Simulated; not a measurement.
**Geometry relaxation of BF2 (charge +2)**

BF2, charge +2, multiplicity 2, computed with B2PLYP/cc-pVTZ, UKS.

The geometry was optimised with B2PLYP/cc-pVTZ. Figures and captions count atoms from 1; the log counts them from 0 in places.

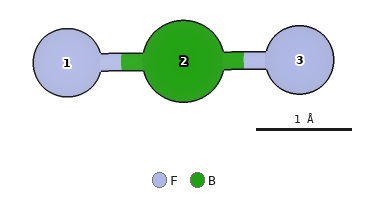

The input geometry (ball-and-stick view, seen on its broad side; atoms are numbered from 1 in the order of the input).

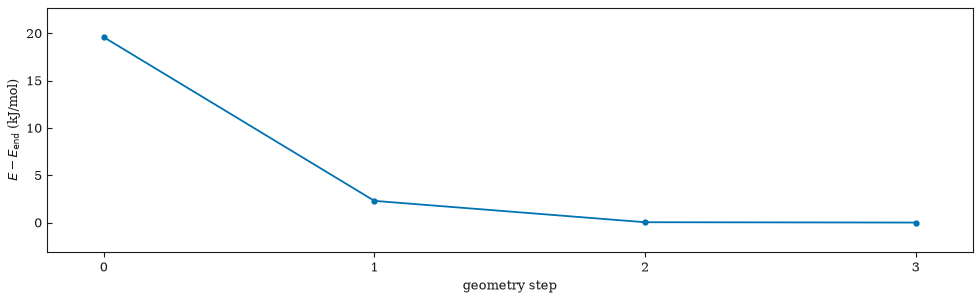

Progress of the relaxation, step by step (the first geometry is step 0 here and step 1 in the log).

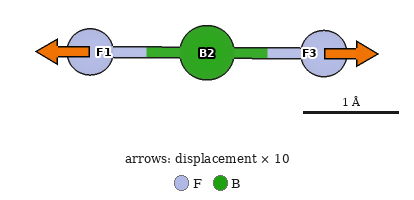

The starting structure with the displacements as orange arrows, magnified 10 times (ball-and-stick view, seen at a tilt). The two geometries are laid on each other by the best rigid fit. After 3 geometry steps the energy has fallen by 19.6 kJ/mol. The largest force component goes from 3.4 to 0.0004 eV/Å. The largest moves after the best rigid fit, 0.058 Å, are those of F1 and F3. B stays in place. Among the contacts that change: B2–F3 1.230 → 1.288 Å. (Atoms are counted from 1 in the order of the input.)

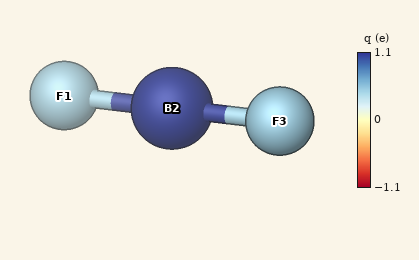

Mulliken charges, as the colour of each atom (ball-and-stick view, seen at a tilt; atoms are numbered from 1 in the order of the input). By element: F +0.47 and B +1.06 e.

The input and output of the run follow.

The input
```yaml
crystal:
  periodic: [false, false, false]
  atoms:
    - symbol: F
      position_ang: [0.330648, 1.143762, 0.308575]
    - symbol: B
      position_ang: [-0.000001, 0.000000, 0.000000]
    - symbol: F
      position_ang: [-0.330657, -1.143762, -0.308575]
basis:
  gaussian:
    orbitals: cc-pVTZ
total_charge: 2
magnetization:
  spin_polarized: true
  initial_magnetization: 1
hamiltonian:
  xc: {name: B2PLYP}
relax: {}
```

Launched with:
```bash
dft run job.yaml --threads 1 --pin off --max-ram 3480MiB --events-out events.jsonl --progress --plain --runs-dir runs
```

The program's output
```
The last accepted step is kept in runs//last_step.txt (removed where the run ends without a failure and the disk answers)
Functional definition: B2PLYP
  name "B2PLYP"
  parameter a = 0.53
  parameter c = 0.27
  exchange = (1 - a)*b88_x + a*exact_x
  correlation = (1 - c)*lyp_c + c*(mp2_os + mp2_ss)
663 factors; integrals over basis functions are off by at most 2.6e-4 eV
mean field evaluation 1: about -6059.9200 eV, gradient 6.4e1 eV
mean field evaluation 2: about -6060.0320 eV, gradient 6.4e1 eV
mean field evaluation 4: about -6070.1363 eV, gradient 3.4e0 eV
mean field evaluation 8: about -6070.2103 eV, gradient 5.9e-2 eV
mean field evaluation 16: about -6070.2103 eV, gradient 1.6e-5 eV
mean field evaluation 32: about -6070.1895 eV, gradient 3.8e-1 eV
mean field -6070.21031844 eV, -223.0761146664 hartree, gradient 5.0e-6 eV, S^2 0.801590; 2 other end points of the search recorded, 0 dependent functions left out
3 core orbitals not correlated: weight in the atoms' cores, before any rotation towards them, 1.000 or more for the frozen orbitals, at most 0.000 for the correlated occupied ones
reference -6070.21038164 eV, -223.0761169888 hartree; 8, 7 occupied and 79, 80 virtual orbitals, 663 factors
second order -17.74443587 eV of doubles, -0.00000000 eV of singles
the calculation of the forces begins
relax step   1: F+E_penalty+E_count = -6075.00131613 eV  Δ(F+E_penalty+E_count) = +0.000e0 eV  max|allowed force component| = 3.449e0 eV/Å  Δτ_max = 0.0000 Å  (98 SCF iters, accepted)
these checks for a lower state are left out or cut short: starts, cluster_reference, orbital_swaps, neighbouring_geometries, increment
663 factors; integrals over basis functions are off by at most 2.7e-4 eV
mean field -6070.32998106 eV, -223.0805121867 hartree, gradient 1.6e-6 eV, S^2 0.807195; 0 other end points of the search recorded, 0 dependent functions left out
3 core orbitals not correlated: weight in the atoms' cores, before any rotation towards them, 1.000 or more for the frozen orbitals, at most 0.000 for the correlated occupied ones
reference -6070.33004588 eV, -223.0805145686 hartree; 8, 7 occupied and 79, 80 virtual orbitals, 663 factors
second order -17.96509599 eV of doubles, -0.00000000 eV of singles
the calculation of the forces begins
relax step   2: F+E_penalty+E_count = -6075.18055698 eV  Δ(F+E_penalty+E_count) = -1.792e-1 eV  max|allowed force component| = 1.086e0 eV/Å  Δτ_max = 0.0375 Å  (61 SCF iters, accepted)
these checks for a lower state are left out or cut short: starts, cluster_reference, orbital_swaps, neighbouring_geometries, increment
663 factors; integrals over basis functions are off by at most 2.8e-4 eV
mean field -6070.32429633 eV, -223.0803032764 hartree, gradient 1.6e-6 eV, S^2 0.810053; 0 other end points of the search recorded, 0 dependent functions left out
3 core orbitals not correlated: weight in the atoms' cores, before any rotation towards them, 1.000 or more for the frozen orbitals, at most 0.000 for the correlated occupied ones
reference -6070.32436247 eV, -223.0803057072 hartree; 8, 7 occupied and 79, 80 virtual orbitals, 663 factors
second order -18.07280770 eV of doubles, -0.00000000 eV of singles
the calculation of the forces begins
relax step   3: F+E_penalty+E_count = -6075.20395440 eV  Δ(F+E_penalty+E_count) = -2.340e-2 eV  max|allowed force component| = 1.293e-1 eV/Å  Δτ_max = 0.0182 Å  (63 SCF iters, accepted)
these checks for a lower state are left out or cut short: starts, cluster_reference, orbital_swaps, neighbouring_geometries, increment
663 factors; integrals over basis functions are off by at most 2.8e-4 eV
mean field evaluation 64: about -6070.3203 eV, gradient 2.0e-1 eV
mean field -6070.32043736 eV, -223.0801614621 hartree, gradient 6.1e-6 eV, S^2 0.810474; 0 other end points of the search recorded, 0 dependent functions left out
3 core orbitals not correlated: weight in the atoms' cores, before any rotation towards them, 1.000 or more for the frozen orbitals, at most 0.000 for the correlated occupied ones
reference -6070.32050373 eV, -223.0801639009 hartree; 8, 7 occupied and 79, 80 virtual orbitals, 663 factors
second order -18.08844575 eV of doubles, -0.00000000 eV of singles
the calculation of the forces begins
relax step   4: F+E_penalty+E_count = -6075.20431772 eV  Δ(F+E_penalty+E_count) = -3.633e-4 eV  max|allowed force component| = 3.989e-4 eV/Å  Δτ_max = 0.0026 Å  (53 SCF iters, accepted)
663 factors; integrals over basis functions are off by at most 2.8e-4 eV
mean field evaluation 96: about -6070.2930 eV, gradient 4.1e-1 eV
mean field -6070.32043736 eV, -223.0801614621 hartree, gradient 6.1e-6 eV, S^2 0.810474; 5 other end points of the search recorded, 0 dependent functions left out
3 core orbitals not correlated: weight in the atoms' cores, before any rotation towards them, 1.000 or more for the frozen orbitals, at most 0.000 for the correlated occupied ones
reference -6070.32050373 eV, -223.0801639009 hartree; 8, 7 occupied and 79, 80 virtual orbitals, 663 factors
second order -18.08844575 eV of doubles, -0.00000000 eV of singles
the calculation of the forces begins
Total energy: -6075.20438408 eV, -223.2596431934 hartree
Atom 0 at     0.346330     1.198009     0.323210 Å, force    -0.000115    -0.000399    -0.000108 eV/Å
Atom 1 at    -0.000001    -0.000001    -0.000000 Å, force    -0.000000    -0.000000    -0.000000 eV/Å
Atom 2 at    -0.346339    -1.198008    -0.323210 Å, force     0.000115     0.000399     0.000108 eV/Å
Dipole moment:     0.000000     0.000000     0.000000 e Å
```

Trajectory as extended XYZ (Å, eV, eV/Å), 4 frames, from step=1 to step=4
```
3
Properties=species:S:1:pos:R:3:forces:R:3 step=1 energy=-6075.00132
F     0.3306    1.1438    0.3086    0.9972   3.4493   0.9306
B     0.0000    0.0000    0.0000   -0.0001  -0.0002  -0.0001
F    -0.3307   -1.1438   -0.3086   -0.9971  -3.4490  -0.9305
3
Properties=species:S:1:pos:R:3:forces:R:3 step=2 energy=-6075.18056
F     0.3407    1.1787    0.3180    0.3140   1.0863   0.2931
B     0.0000    0.0000    0.0000    0.0000   0.0001   0.0000
F    -0.3407   -1.1787   -0.3180   -0.3141  -1.0864  -0.2931
3
Properties=species:S:1:pos:R:3:forces:R:3 step=3 energy=-6075.20395
F     0.3456    1.1956    0.3226    0.0374   0.1293   0.0349
B     0.0000    0.0000    0.0000   -0.0001  -0.0004  -0.0001
F    -0.3456   -1.1956   -0.3226   -0.0373  -0.1289  -0.0348
3
Properties=species:S:1:pos:R:3:forces:R:3 step=4 energy=-6075.20432
F     0.3463    1.1980    0.3232   -0.0001  -0.0004  -0.0001
B     0.0000    0.0000    0.0000    0.0000   0.0000   0.0000
F    -0.3463   -1.1980   -0.3232    0.0001   0.0004   0.0001
```

Summary

```tsv
quantity	value
outcome	converged
total energy	−223.259643 hartree
SCF energy	−223.080164 hartree
basis functions	90
largest force	0.000 eV/Å
⟨S²⟩	0.810
SCF solution under orbital rotations	stable
hardware	1 thread of Intel Xeon (Sapphire Rapids), 64 GiB of memory available, shared host
wall time	35 s
peak memory	0.25 GiB
```
